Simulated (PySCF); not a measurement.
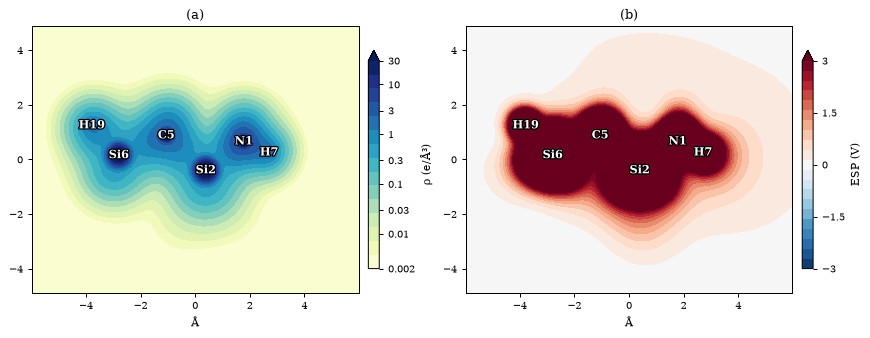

The picture shows: CH$_{13}$NSi$_{4}$ (SMILES N[Si]([SiH3])([SiH3])C[SiH3]). (a) total electron density; (b) molecular electrostatic potential on the plane of atoms N1, Si2 and C5.

Geometry: GFN2-xTB.

Theory: PySCF, CAM-B3LYP/def2-SVPD, SCF density, gas phase.

Input file:

```
{"job": {"kind": "uv", "xc": "CAM-B3LYP", "basis": "def2-SVPD", "nstates": 8, "ntriplets": 3}, "charge": 0, "multiplicity": 1}
N     -0.806684     1.167389    -1.899788
Si    -0.459279     0.314851    -0.418427
Si    -0.752055     1.919886     1.235088
Si    -1.685658    -1.658034    -0.165654
C      1.391568    -0.136399    -0.655965
Si     2.249146    -0.944383     0.825489
H     -1.714399     1.584349    -2.027744
H     -0.492550     0.782202    -2.776742
H     -2.114635     2.469165     1.214951
H     -0.582422     1.332499     2.568536
H      0.136760     3.085068     1.190110
H     -1.421329    -2.694722    -1.174232
H     -3.130697    -1.403451    -0.262653
H     -1.473371    -2.295576     1.136771
H      1.482272    -0.804914    -1.514552
H      1.935700     0.769665    -0.926929
H      2.160545    -0.061491     1.991301
H      1.605336    -2.224377     1.135128
H      3.661948    -1.192476     0.517850
```

Launched as:

```sh
OMP_NUM_THREADS=1 python probes_run.py task.json out
```

Q: What do the fields say about this system?

A: The section cuts through N, Si, C and H sites. Si–N (1.74 Å): the density is about 1.1 e/Å³ at the midpoint. C–Si (1.89 Å): ρ at the midpoint is about 0.92 e/Å³. N–H (1.01 Å): ρ is about 2.8 e/Å³ halfway. Si–H (1.47 Å): ρ is about 0.78 e/Å³ halfway. The potential has no marked negative region in this plane.

Cost: the TDDFT CAM-B3LYP/def2-SVPD run behind this (19 atoms in its input) took 82 s (wall time) on one thread of Arm Neoverse V1, with a peak memory of 1.1 GiB. The host was shared with other jobs.
